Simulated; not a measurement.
Input of the run:

```
crystal:
  lattice:
    - [3.1847450483, 0.0, 0.0]
    - [0.0, 9.2103364989, 0.0]
    - [0.0, 0.0, 4.7285477462]
  atoms:
    - { symbol: Co, position: [0.5, 0.5, 0.6615304998] }
    - { symbol: Co, position: [0.0, 0.0, 0.3384695002] }
    - { symbol: Si, position: [0.5, 0.8397506903, 0.1564953466] }
    - { symbol: Si, position: [0.5, 0.1602493097, 0.1564953466] }
    - { symbol: Si, position: [0.5, 0.5, 0.1629943125] }
    - { symbol: Si, position: [0.0, 0.6602493097, 0.8435046534] }
    - { symbol: Si, position: [0.0, 0.0, 0.8370056875] }
    - { symbol: Si, position: [0.0, 0.3397506903, 0.8435046534] }
    - { symbol: Ni, position: [0.5, 0.827710211, 0.6618005497] }
    - { symbol: Ni, position: [0.5, 0.172289789, 0.6618005497] }
    - { symbol: Ni, position: [0.0, 0.672289789, 0.3381994503] }
    - { symbol: Ni, position: [0.0, 0.327710211, 0.3381994503] }
basis:
  ecutwfc: 420
kpoints:
  mp_grid: { grid: [12, 4, 8] }
  band_path:
    path:
      - [[0.0, 0.0, 0.0], [0.5, 0.0, 0.0], [0.5, 0.5, 0.0], [0.0, 0.5, 0.0], [0.0, 0.0, 0.0], [0.0, 0.0, 0.5], [0.5, 0.0, 0.5], [0.5, 0.5, 0.5], [0.0, 0.5, 0.5], [0.0, 0.0, 0.5]]
      - [[0.5, 0.0, 0.0], [0.5, 0.0, 0.5]]
      - [[0.0, 0.5, 0.0], [0.0, 0.5, 0.5]]
      - [[0.5, 0.5, 0.0], [0.5, 0.5, 0.5]]
    npoints: 10
hamiltonian:
  xc: pbe
scf:
  occupations: { method: gaussian, width: 0.1 }
  n_extra_bands: 30
output:
  forces: true
  stress: true
  eigenvalues: true
  populations: true
  dos: { projected: true, de: 0.02, nscf_kmesh: { grid: [15, 5, 10] } }
  bader: false
  write_density: true
  write_potential: true
  elf: true
  volumetric_format: npy
```

Launched with:
```bash
dft run input.yaml --threads 4 --pin off --max-ram 8192MiB --backend cpu --events-out ev --progress --plain --runs-dir out
```

What does the calculation give for the electronic structure? The path is Γ–X–S–Y–Γ–Z–U–R–T–Z|X–U|Y–T|S–R.

A metal: 4 bands cross the Fermi level along this path. At Γ the nearest levels lie 0.38 eV below and 0.06 eV above the Fermi level. The density of states at the Fermi level isn't well fixed here: it changes fast, and within 0.3 eV it runs from 1.9 to 4.9 per eV and cell. By projected weight, the states within 0.3 eV of the Fermi level are Co 3d (40 %), Si 3p (30 %) and Ni 3d (20 %).

The run has no spin polarisation, so a magnetic state may lie lower. The structure is an invented one, so it need not be a known or stable phase.

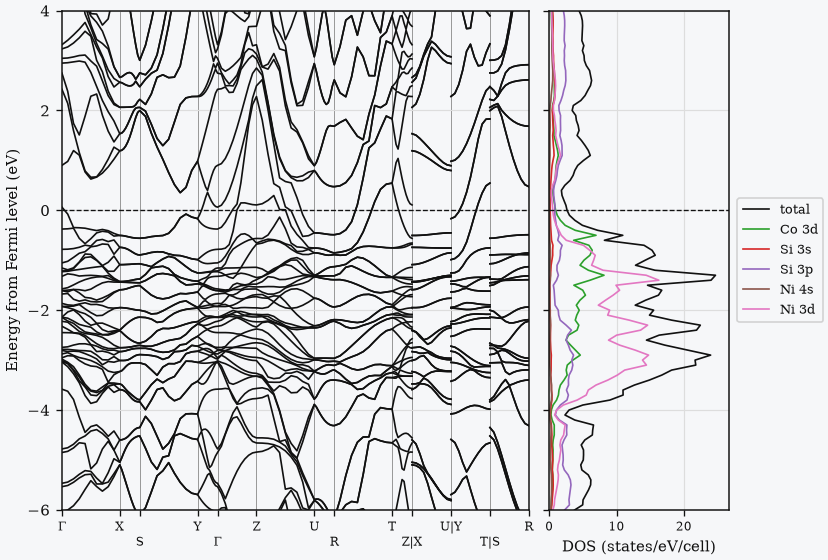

Band structure and density of states. Energies are counted from the Fermi level. The partial curves are projected on Löwdin-orthogonalised atomic shells.

Time and hardware: the PBE single point behind this (12 atoms in its input) took 85 s of wall time on 4 threads of Arm Neoverse V1, with a peak memory of 1.6 GiB. The host was shared with other jobs. The program was a development build.
